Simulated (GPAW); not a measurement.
## Local fields in the sheet polarisability of Sb (buckled honeycomb monolayer)

What do local fields do to the response of Sb (buckled honeycomb monolayer)?

Calculated with GPAW 26.7.0; LDA and many-body steps on it, plane waves.

## 1. Starting point

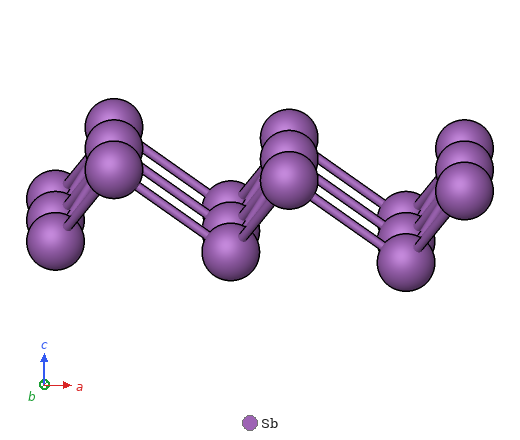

Start, viewed nearly edge on; antimony purple. 3×3×1 cells are drawn.

The cell holds 2 atoms: 2 Sb. Its edges and angles: a = 3.989 Å, b = 3.989 Å, c = 12.500 Å, α = 90.0°, β = 90.0°, γ = 120.0°. Vacuum lies along c.

As a file:

```xyz
2
Lattice="3.9887 0.0000 0.0000 -1.9944 3.4543 0.0000 0.0000 0.0000 12.5000" Properties=species:S:1:pos:R:3
Sb    0.0000    2.3029    5.4360
Sb    1.9944    1.1514    7.0640
```

The structure was relaxed with LDA. The runs that relaxed it are not among those shown. Spin-orbit coupling is left out unless a step names it.

## 2. Empty states on the mesh, 12×12×1 mesh, 85 bands

This step: GPAW 26.7.0; DFT, LDA, plane waves, PAW.

The sums over transitions need many empty states on a uniform mesh; this step solves for them.

File run.py:

```python
import json
import numpy as np
from gpaw.mpi import world
from gpaw import GPAW

calc = GPAW('gs.gpw').fixed_density(kpts={'size': (12, 12, 1), 'gamma': True},
    nbands=99,
    convergence={'bands': 85},
    txt='nscf.txt')
calc.write('full.gpw', mode='all')
res = {}
kpts = calc.get_ibz_k_points()
res['kpts'] = kpts
res['eigenvalues'] = [calc.get_eigenvalues(kpt=k) for k in range(len(kpts))]
res['n_electrons'] = calc.get_number_of_electrons()

if world.rank == 0:
    with open('result.json', 'w') as f:
        json.dump(res, f, default=lambda x: x.tolist())
```

On the command line:

```sh
$ mpirun -n 4 gpaw python run.py
```

Numbers of over 12 decimals in the logs are rounded to 6 here.

Log:

```text
Diagonalizing LCAO Hamiltonian
Converting LCAO to pw mode
convergence criteria:
- Maximum integral of absolute [eigenst]ate change: 4e-08 eV^2 / valence electron
maximum number of iterations: 100

SCF iterations
|iter     |     time |      energy | eigst |  dens |
|iter:   1|  |             | +3.90 |       |
|iter:   2|  |             | +2.62 |       |
|iter:   3|  |             | +1.68 |       |
[...]
|iter:  13|  |             | -6.95 |       |
|iter:  14|  |             | -7.34 |       |
|iter:  15|  |             | -7.74c|       |
SCF steps: 15
  __  _  _
 | _ |_)|_||  |
 |__||  | ||/\| - 26.7.0

Input parameters:
  mode=PW(ecut=450.000000),
  convergence={'bands': 85},
  gpts=array([20, 20, 63]),
  kpts=MonkhorstPack(size=(12, 12, 1), gamma=True),
  maxiter=100,
  nbands=99,
  occupations=Occupations(name='fermi-dirac', width=0.001, fixmagmom=False),
  parallel={},
  xc=XC(name='LDA')
# Writing to full.gpw (mode='all')
  [... matrices ...]

timing:  # [seconds]
  Total: 0.068  # ━━━━━━━━━━━━━━━━━━━━━━━━━━━━━━━━━━━━━━━━━━━━━━━━━━━━━━━━━━━
```

Elapsed: 49 s, on 4 MPI ranks of Arm Neoverse V1, shared host; peak memory 0.91 GiB.

Numbers from this step:

```
gap                                                           : 1.070 eV
k of the valence top                                          : 0, 0, 0
k of the conduction bottom                                    : 0.3333, 0, 0
least direct gap                                              : 1.710 eV
k points computed                                             : 19
lowest point of the top converged band, above the valence top : 30.23 eV
```

On this mesh the gap is 1.070 eV.

## 3. RPA response

The response function is computed on a frequency grid, with local fields up to the given cutoff.

This step: linear response, RPA, on LDA, plane waves, PAW.

File run.py:

```python
import json
import numpy as np
from gpaw.mpi import world
from gpaw.response.df import DielectricFunction

df = DielectricFunction('full.gpw',
    ecut=50,
    nbands=85,
    eta=0.2,
    frequencies={'type': 'nonlinear', 'domega0': 0.05, 'omega2': 10.0},
    intraband=False,
    truncation='2D',
    txt='df.txt')
res = {'optical': {}, 'eels': []}
for d in 'x':
    y0, y = df.get_polarizability(direction=d, xc='RPA', filename=None)
    res['optical'][d] = [y0.real, y0.imag, y.real, y.imag]
res['w'] = df.get_frequencies()
for q_c in [[0.0833333333, 0, 0], [0.25, 0, 0], [0.5, 0, 0], [0.75, 0, 0], [1.25, 0, 0]]:
    res['eels'].append(df.get_eels_spectrum(q_c=q_c, xc='RPA', filename=None))

if world.rank == 0:
    with open('result.json', 'w') as f:
        json.dump(res, f, default=lambda x: x.tolist())
```

On the command line:

```sh
$ mpirun -n 4 gpaw python run.py
```

Log:

```text
Using integrator: PointIntegrator
NonLinearFrequencyDescriptor(from 0.000 to 62.306 eV, 349 points)
Nonperiodic BCs:  [False False  True]
Using integrator: PointIntegrator
NonLinearFrequencyDescriptor(from 0.000 to 62.306 eV, 349 points)
Nonperiodic BCs:  [False False  True]

Calculating chi0 body with:
    Ground state adapter containing:
    Number of spins: 1
    Number of kpoints: 144
    Number of irreducible kpoints: 19
    Number of completely occupied states: 15
    Number of partially occupied states: 15
    Occupied states memory: 5.767822265625 M / cpu

    Linear response parametrization:
    q_c: [0.0, 0.0, 0.0]
    Number of frequency points: 349
    Planewave cutoff: 50.0
    Number of bands: 85
    Number of planewaves: 135
    Broadening (eta): 0.2
    comm.size: 4
    kncomm.size: 4
    blockcomm.size: 1

    Memory estimate of potentially large arrays:
        chi0_wGG: 97.053909 M / cpu
Integrating chi0 body.

Symmetries of q_c:
    Direct symmetries (Uq -> q): 12
    Indirect symmetries (TUq -> q): 0
In total 12 allowed symmetries.

  [... matrices ...]
19 groups of equivalent kpoints. 86.805556% reduction.

Integral kind: spectral function

Calculating chi0 optical extensions with:
    Ground state adapter containing:
    Number of spins: 1
    Number of kpoints: 144
    Number of irreducible kpoints: 19
    Number of completely occupied states: 15
    Number of partially occupied states: 15
    Occupied states memory: 5.767822265625 M / cpu

    Linear response parametrization:
    Number of frequency points: 349
    Planewave cutoff: 50.0
    Number of bands: 85
    Number of planewaves: 135
    Broadening (eta): 0.2
Integrating chi0 head and wings.

Symmetries of q_c:
    Direct symmetries (Uq -> q): 12
    Indirect symmetries (TUq -> q): 0
In total 12 allowed symmetries.

  [... matrices ...]
19 groups of equivalent kpoints. 86.805556% reduction.

Integral kind: spectral function wings

Calculating chi0 body with:
    Ground state adapter containing:
    Number of spins: 1
    Number of kpoints: 144
    Number of irreducible kpoints: 19
    Number of completely occupied states: 15
    Number of partially occupied states: 15
    Occupied states memory: 5.767822265625 M / cpu

    Linear response parametrization:
    q_c: [0.0833333333, 0.0, 0.0]
    Number of frequency points: 349
    Planewave cutoff: 50.0
    Number of bands: 85
    Number of planewaves: 144
    Broadening (eta): 0.2
    comm.size: 4
    kncomm.size: 4
    blockcomm.size: 1

    Memory estimate of potentially large arrays:
        chi0_wGG: 110.42578125 M / cpu
Integrating chi0 body.

Symmetries of q_c:
    Direct symmetries (Uq -> q): 2
    Indirect symmetries (TUq -> q): 0
In total 2 allowed symmetries.

  [... matrices ...]
78 groups of equivalent kpoints. 45.833333% reduction.

Integral kind: spectral function

[... 4 further calls ...]
```

Run time: 57 s. Hardware: 4 MPI ranks; peak memory 2.2 GiB; 3.8 min of CPU time.

This step gave:

| Property | Result |
| --- | --- |
| static polarisability of the sheet (Å) | 5.747 |
| the same without local fields | 6.642 |

The static value is 5.75.

The Im polarisability of the sheet has structure finer than the step of the table below, so its rows give means over 2.5 eV, whole bins alone (the curve runs from 0 to 39.8 eV). Peaks (eV: height): xx, no local fields 2.40: 13.3, 3.00: 11.0; xx, local fields 2.40: 11.3, 3.20: 9.05.

RPA, broadening 0.2 eV. Table of Im polarisability of the sheet by photon energy; means over each step:

| photon energy (eV) | xx, no local fields (Å) | xx, local fields (Å) |
| --- | --- | --- |
| 2.5 | 7.64 | 6.33 |
| 5.0 | 3.30 | 3.32 |
| 7.5 | 0.950 | 0.921 |
| 10.0 | 0.459 | 0.423 |
| 12.5 | 0.199 | 0.195 |
| 15.0 | 0.107 | 0.146 |
| 17.5 | 0.0484 | 0.0681 |
| 20.0 | 0.0372 | 0.0500 |
| 22.5 | 0.0241 | 0.0348 |
| 25.0 | 0.0162 | 0.0221 |
| 27.5 | 0.0140 | 0.0155 |
| 30.0 | 0.0575 | 0.0469 |
| 32.5 | 0.0622 | 0.0778 |
| 35.0 | 0.0203 | 0.0249 |
| 37.5 | 0.0273 | 0.0300 |

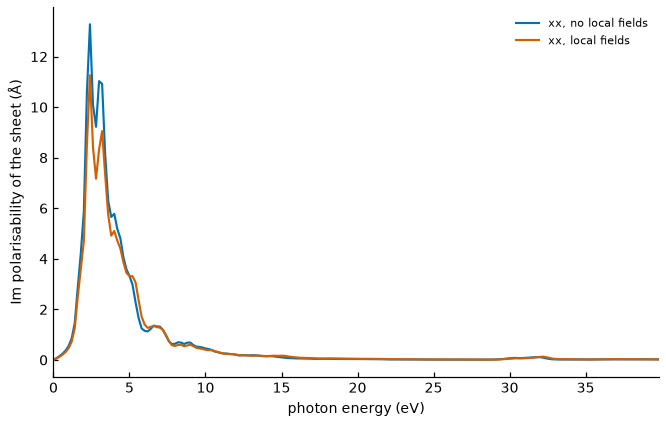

Im polarisability of the sheet against photon energy.

## 4. RPA response, local-field cutoff (12×12×1 mesh, 85 bands, screening to 5 eV, broadening 0.2 eV)

run.py, as its differences from that of step 3:

```diff
@@ -6,3 +6,3 @@
 df = DielectricFunction('full.gpw',
-    ecut=50,
+    ecut=5,
     nbands=85,
@@ -18,3 +18,3 @@
 res['w'] = df.get_frequencies()
-for q_c in [[0.0833333333, 0, 0], [0.25, 0, 0], [0.5, 0, 0], [0.75, 0, 0], [1.25, 0, 0]]:
+for q_c in [[0.5, 0, 0]]:
     res['eels'].append(df.get_eels_spectrum(q_c=q_c, xc='RPA', filename=None))
```

On the command line:

```sh
$ mpirun -n 4 gpaw python run.py
```

Log:

```text
Using integrator: PointIntegrator
NonLinearFrequencyDescriptor(from 0.000 to 62.306 eV, 349 points)
Nonperiodic BCs:  [False False  True]
Using integrator: PointIntegrator
NonLinearFrequencyDescriptor(from 0.000 to 62.306 eV, 349 points)
Nonperiodic BCs:  [False False  True]

Calculating chi0 body with:
    Ground state adapter containing:
    Number of spins: 1
    Number of kpoints: 144
    Number of irreducible kpoints: 19
    Number of completely occupied states: 15
    Number of partially occupied states: 15
    Occupied states memory: 5.767822265625 M / cpu

    Linear response parametrization:
    q_c: [0.0, 0.0, 0.0]
    Number of frequency points: 349
    Planewave cutoff: 5.0
    Number of bands: 85
    Number of planewaves: 5
    Broadening (eta): 0.2
    comm.size: 4
    kncomm.size: 4
    blockcomm.size: 1

    Memory estimate of potentially large arrays:
        chi0_wGG: 0.133133 M / cpu
Integrating chi0 body.

Symmetries of q_c:
    Direct symmetries (Uq -> q): 12
    Indirect symmetries (TUq -> q): 0
In total 12 allowed symmetries.

  [... matrices ...]
19 groups of equivalent kpoints. 86.805556% reduction.

Integral kind: spectral function

Calculating chi0 optical extensions with:
    Ground state adapter containing:
    Number of spins: 1
    Number of kpoints: 144
    Number of irreducible kpoints: 19
    Number of completely occupied states: 15
    Number of partially occupied states: 15
    Occupied states memory: 5.767822265625 M / cpu

    Linear response parametrization:
    Number of frequency points: 349
    Planewave cutoff: 5.0
    Number of bands: 85
    Number of planewaves: 5
    Broadening (eta): 0.2
Integrating chi0 head and wings.

Symmetries of q_c:
    Direct symmetries (Uq -> q): 12
    Indirect symmetries (TUq -> q): 0
In total 12 allowed symmetries.

  [... matrices ...]
19 groups of equivalent kpoints. 86.805556% reduction.

Integral kind: spectral function wings

Calculating chi0 body with:
    Ground state adapter containing:
    Number of spins: 1
    Number of kpoints: 144
    Number of irreducible kpoints: 19
    Number of completely occupied states: 15
    Number of partially occupied states: 15
    Occupied states memory: 5.767822265625 M / cpu

    Linear response parametrization:
    q_c: [0.5, 0.0, 0.0]
    Number of frequency points: 349
    Planewave cutoff: 5.0
    Number of bands: 85
    Number of planewaves: 6
    Broadening (eta): 0.2
    comm.size: 4
    kncomm.size: 4
    blockcomm.size: 1

    Memory estimate of potentially large arrays:
        chi0_wGG: 0.191711 M / cpu
Integrating chi0 body.

Symmetries of q_c:
    Direct symmetries (Uq -> q): 4
    Indirect symmetries (TUq -> q): 0
In total 4 allowed symmetries.

  [... matrices ...]
43 groups of equivalent kpoints. 70.138889% reduction.

Integral kind: spectral function
```

Wall time 12 s (4 MPI ranks); peak memory 1 GiB; 49 s of CPU time.

This step gave:

```
static polarisability of the sheet (Å) : 6.642
the same without local fields          : 6.642
```

The static value is 6.64.

The Im polarisability of the sheet has structure finer than the step of the table below, so its rows give means over 2.5 eV, whole bins alone (the curve runs from 0 to 39.8 eV). Peaks (eV: height): xx, no local fields 2.40: 13.3, 3.00: 11.0; xx, local fields 2.40: 13.3, 3.00: 11.0.

RPA, broadening 0.2 eV. Table of Im polarisability of the sheet by photon energy; means over each step:

| photon energy (eV) | xx, no local fields (Å) | xx, local fields (Å) |
| --- | --- | --- |
| 2.5 | 7.64 | 7.64 |
| 5.0 | 3.30 | 3.30 |
| 7.5 | 0.950 | 0.950 |
| 10.0 | 0.459 | 0.459 |
| 12.5 | 0.199 | 0.199 |
| 15.0 | 0.107 | 0.107 |
| 17.5 | 0.0484 | 0.0484 |
| 20.0 | 0.0372 | 0.0372 |
| 22.5 | 0.0241 | 0.0241 |
| 25.0 | 0.0162 | 0.0162 |
| 27.5 | 0.0140 | 0.0140 |
| 30.0 | 0.0575 | 0.0575 |
| 32.5 | 0.0622 | 0.0622 |
| 35.0 | 0.0203 | 0.0203 |
| 37.5 | 0.0273 | 0.0273 |

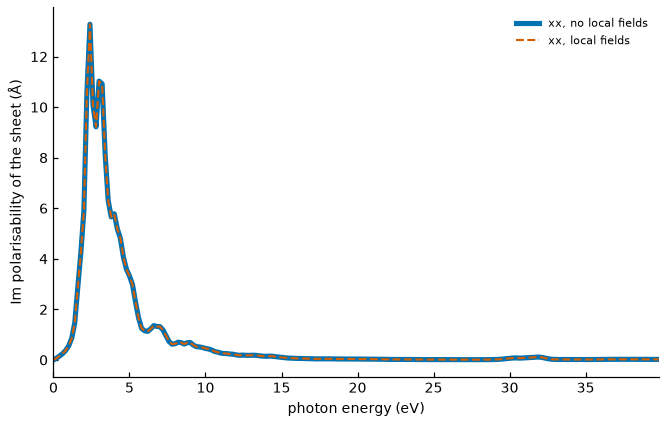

Im polarisability of the sheet against photon energy.

## 5. RPA response, fewer bands (12×12×1 mesh, 17 bands, screening to 50 eV, broadening 0.2 eV)

run.py, as its differences from that of step 4:

```diff
@@ -6,4 +6,4 @@
 df = DielectricFunction('full.gpw',
-    ecut=5,
-    nbands=85,
+    ecut=50,
+    nbands=17,
     eta=0.2,
@@ -18,3 +18,3 @@
 res['w'] = df.get_frequencies()
-for q_c in [[0.5, 0, 0]]:
+for q_c in []:
     res['eels'].append(df.get_eels_spectrum(q_c=q_c, xc='RPA', filename=None))
```

On the command line:

```sh
$ mpirun -n 4 gpaw python run.py
```

Log:

```text
Using integrator: PointIntegrator
NonLinearFrequencyDescriptor(from 0.000 to 32.214 eV, 277 points)
Nonperiodic BCs:  [False False  True]
Using integrator: PointIntegrator
NonLinearFrequencyDescriptor(from 0.000 to 32.214 eV, 277 points)
Nonperiodic BCs:  [False False  True]

Calculating chi0 body with:
    Ground state adapter containing:
    Number of spins: 1
    Number of kpoints: 144
    Number of irreducible kpoints: 19
    Number of completely occupied states: 15
    Number of partially occupied states: 15
    Occupied states memory: 5.767822265625 M / cpu

    Linear response parametrization:
    q_c: [0.0, 0.0, 0.0]
    Number of frequency points: 277
    Planewave cutoff: 50.0
    Number of bands: 17
    Number of planewaves: 135
    Broadening (eta): 0.2
    comm.size: 4
    kncomm.size: 4
    blockcomm.size: 1

    Memory estimate of potentially large arrays:
        chi0_wGG: 77.031326 M / cpu
Integrating chi0 body.

Symmetries of q_c:
    Direct symmetries (Uq -> q): 12
    Indirect symmetries (TUq -> q): 0
In total 12 allowed symmetries.

  [... matrices ...]
19 groups of equivalent kpoints. 86.805556% reduction.

Integral kind: spectral function

Calculating chi0 optical extensions with:
    Ground state adapter containing:
    Number of spins: 1
    Number of kpoints: 144
    Number of irreducible kpoints: 19
    Number of completely occupied states: 15
    Number of partially occupied states: 15
    Occupied states memory: 5.767822265625 M / cpu

    Linear response parametrization:
    Number of frequency points: 277
    Planewave cutoff: 50.0
    Number of bands: 17
    Number of planewaves: 135
    Broadening (eta): 0.2
Integrating chi0 head and wings.

Symmetries of q_c:
    Direct symmetries (Uq -> q): 12
    Indirect symmetries (TUq -> q): 0
In total 12 allowed symmetries.

  [... matrices ...]
19 groups of equivalent kpoints. 86.805556% reduction.

Integral kind: spectral function wings
```

The job ended after 4.8 s (4 MPI ranks; peak memory 1.3 GiB; 19 s of CPU time).

Numbers from this step:

```
static polarisability of the sheet (Å) : 5.230
the same without local fields          : 5.881
```

## 6. RPA response, scissors (12×12×1 mesh, 85 bands, screening to 50 eV, broadening 0.2 eV)

run.py, as its differences from that of step 5:

```diff
@@ -7,3 +7,3 @@
     ecut=50,
-    nbands=17,
+    nbands=85,
     eta=0.2,
@@ -12,2 +12,3 @@
     truncation='2D',
+    eshift=1.0,
     txt='df.txt')
```

On the command line:

```sh
$ mpirun -n 4 gpaw python run.py
```

Log:

```text
Using integrator: PointIntegrator
NonLinearFrequencyDescriptor(from 0.000 to 62.306 eV, 349 points)
Nonperiodic BCs:  [False False  True]
Using integrator: PointIntegrator
NonLinearFrequencyDescriptor(from 0.000 to 62.306 eV, 349 points)
Nonperiodic BCs:  [False False  True]

Calculating chi0 body with:
    Ground state adapter containing:
    Number of spins: 1
    Number of kpoints: 144
    Number of irreducible kpoints: 19
    Number of completely occupied states: 15
    Number of partially occupied states: 15
    Occupied states memory: 5.767822265625 M / cpu

[...]
Number of spins: 1
    Number of kpoints: 144
    Number of irreducible kpoints: 19
    Number of completely occupied states: 15
    Number of partially occupied states: 15
    Occupied states memory: 5.767822265625 M / cpu

    Linear response parametrization:
    Number of frequency points: 349
    Planewave cutoff: 50.0
    Number of bands: 85
    Number of planewaves: 135
    Broadening (eta): 0.2
Integrating chi0 head and wings.

Symmetries of q_c:
    Direct symmetries (Uq -> q): 12
    Indirect symmetries (TUq -> q): 0
In total 12 allowed symmetries.

  [... matrices ...]
19 groups of equivalent kpoints. 86.805556% reduction.

Integral kind: spectral function wings
```

Run time: 9.9 s. Hardware: 4 MPI ranks; peak memory 2.1 GiB; 39 s of CPU time.

This step gave:

```yaml
static_polarisability_of_the_sheet_a: 4.357
the_same_without_local_fields: 4.949
```

The static value is 4.36.

The Im polarisability of the sheet has structure finer than the step of the table below, so its rows give means over 2.5 eV, whole bins alone (the curve runs from 0 to 39.8 eV). Peaks (eV: height): xx, no local fields 3.40: 13.3, 4.00: 11.1; xx, local fields 3.40: 11.3, 4.20: 9.14.

RPA, broadening 0.2 eV. Table of Im polarisability of the sheet by photon energy; means over each step:

| photon energy (eV) | xx, no local fields (Å) | xx, local fields (Å) |
| --- | --- | --- |
| 2.5 | 4.29 | 3.58 |
| 5.0 | 6.25 | 5.55 |
| 7.5 | 1.33 | 1.56 |
| 10.0 | 0.599 | 0.536 |
| 12.5 | 0.260 | 0.266 |
| 15.0 | 0.152 | 0.173 |
| 17.5 | 0.0595 | 0.0961 |
| 20.0 | 0.0420 | 0.0586 |
| 22.5 | 0.0296 | 0.0435 |
| 25.0 | 0.0190 | 0.0277 |
| 27.5 | 0.0148 | 0.0187 |
| 30.0 | 0.0310 | 0.0264 |
| 32.5 | 0.0858 | 0.0898 |
| 35.0 | 0.0204 | 0.0318 |
| 37.5 | 0.0256 | 0.0287 |

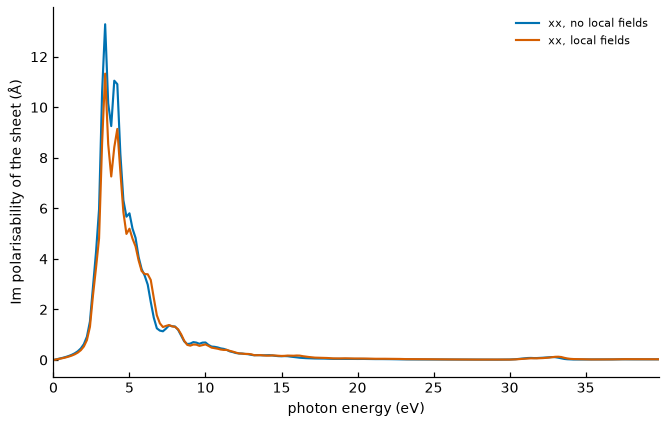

Im polarisability of the sheet, plotted against photon energy.

## 7. RPA response, unknown integration mode (12×12×1 mesh, 85 bands, screening to 30 eV, broadening 0.2 eV)

run.py, as its differences from that of step 6:

```diff
@@ -6,3 +6,3 @@
 df = DielectricFunction('full.gpw',
-    ecut=50,
+    ecut=30,
     nbands=85,
@@ -12,3 +12,3 @@
     truncation='2D',
-    eshift=1.0,
+    integrationmode='gaussian',
     txt='df.txt')
```

On the command line:

```sh
$ mpirun -n 4 gpaw python run.py
```

Log:

```text

--- the script ended with ---
ValueError: Integration mode "gaussian" not implemented.
```

Elapsed: 12 s, on 4 MPI ranks; peak memory 0.6 GiB.

The run stopped with an error after 12 s.

The program's words: ValueError: Integration mode "gaussian" not implemented.

The fault put into this input: unknown integration mode.

## 8. The runs together

Times are wall times on 4 MPI ranks of Arm Neoverse V1, shared host, good to a factor of about two.

The polarisability of a sheet is α = (ε − 1) L / 4π, with L the height of the cell, and does not depend on L.

| run | static polarisability (Å) | without local fields | time |
| --- | --- | --- | --- |
| RPA response | 5.75 | 6.64 | 57 s |
| RPA response, local-field cutoff (12×12×1 mesh, 85 bands, screening to 5 eV, broadening 0.2 eV) | 6.64 | 6.64 | 12 s |
| RPA response, fewer bands (12×12×1 mesh, 17 bands, screening to 50 eV, broadening 0.2 eV) | 5.23 | 5.88 | 4.8 s |
| RPA response, scissors (12×12×1 mesh, 85 bands, screening to 50 eV, broadening 0.2 eV) | 4.36 | 4.95 | 9.9 s |

## 9. Results

```
RPA response                                                                                    : static polarisability (Å) 5.75
RPA response, local-field cutoff (12×12×1 mesh, 85 bands, screening to 5 eV, broadening 0.2 eV) : static polarisability (Å) 6.64
RPA response, fewer bands (12×12×1 mesh, 17 bands, screening to 50 eV, broadening 0.2 eV)       : static polarisability (Å) 5.23
RPA response, scissors (12×12×1 mesh, 85 bands, screening to 50 eV, broadening 0.2 eV)          : static polarisability (Å) 4.36
```

**Reading.** In the optical limit the electronic static polarisability (Å) is 5.75, against 6.64 without local fields. RPA response, local-field cutoff (12×12×1 mesh, 85 bands, screening to 5 eV, broadening 0.2 eV): static polarisability (Å) = 6.64. RPA response, fewer bands (12×12×1 mesh, 17 bands, screening to 50 eV, broadening 0.2 eV): static polarisability (Å) = 5.23. RPA response, scissors (12×12×1 mesh, 85 bands, screening to 50 eV, broadening 0.2 eV): static polarisability (Å) = 4.36. ε(0) converges slowly with a Γ-centred mesh, and this one is not shown settled. Unless a shift is named, the levels are those of the density functional, and only a kernel with a long-range part can bind an exciton.

[Paths, hosts, dates, memory and timing lines, banners, echoed tables and standing remarks are left out of the program output.]

[Logs are printed without paths, hosts, clocks, repeated set-up lines and the standing remarks that a program may print on its own settings, such as how far it seeks lower states.]

[Runs of the session that timed out or met a known fault of the program may be left out.]

[Hosts, paths, dates, database ids (printed as entryN), source tags and the programs' standing remarks are cut or masked in the printed files.]
